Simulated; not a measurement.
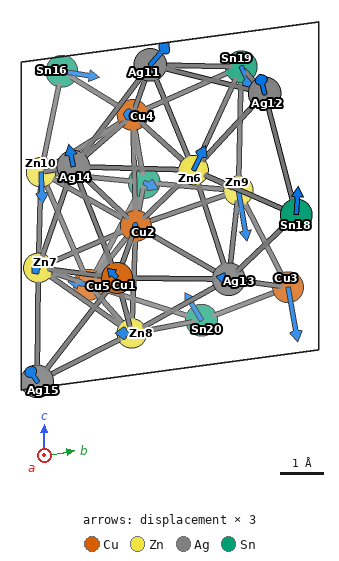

This is a relaxation of crystalline ZnCuAgSn (a generated structure, set up in P1) (coarse preliminary run). The starting structure is drawn; blue arrows show the displacements (the part carried along by the change of the cell is left out), magnified 3 times.

Style: ball-and-stick. Shown: the cell of the calculation, reduced to other axes, along the a axis. Lengths and directions refer to the drawn axes.

Case: elements placed on the bcc lattice with like neighbours, relaxed further on a centred mesh.

Computed with DFT PBE, scalar-relativistic, plane waves, PAW. Set-up: plane-wave cutoff 420 eV; k-point mesh 3 × 3 × 3; occupations gaussian; smearing width 0.1 eV; no spin polarisation; cell and atoms relaxed; force threshold 0.04 eV/Å; at most 25 steps.

### What happened in the run?

The largest move relative to the cell is that of a Cu atom, 0.46 Å roughly along [1 0 −3]. Largest moves by element: Cu 0.46 Å, Zn 0.41 Å, Ag 0.31 Å, Sn 0.30 Å. The volume changes by −0.2 %, with a 6.863 → 6.781 Å (−1.2 %), b 6.994 → 6.832 Å (−2.3 %), c 7.638 → 7.878 Å (+3.1 %), α 82.3° → 86.1°, β 89.6° → 95.2°, γ 89.5° → 90.1°. Near-neighbour distances that change, for instance: Cu–Sn 2.861 → 3.541 Å, Sn–Zn 3.749 → 3.078 Å, Ag–Sn 3.773 → 3.272 Å, Sn–Zn 3.525 → 3.047 Å. The space group stays P1 (No. 1). After 11 accepted moves (12 points after the start) the energy has fallen by 8.4 meV per atom. The largest force component goes from 0.15 to 0.026 eV/Å. Pressure: 0.23 GPa at the start and 0.07 GPa at the end. The SCF was repeated once at an unchanged geometry on a basis and grid sized afresh for the cell, which shifted the energy by less than 0.05 meV per atom at most.

Time and hardware: the PBE cell relaxation behind this (20 atoms in its input) took 4.8 min of wall time on 4 threads of Intel Xeon 6975P-C (Granite Rapids), with a peak memory of 2.1 GiB. The command was `dft run input.yaml --threads 4 --pin off --max-ram 9216MiB --backend cpu --events-out ev --progress --plain --runs-dir out`. The host was shared, so the time is rough. The program was a development build.
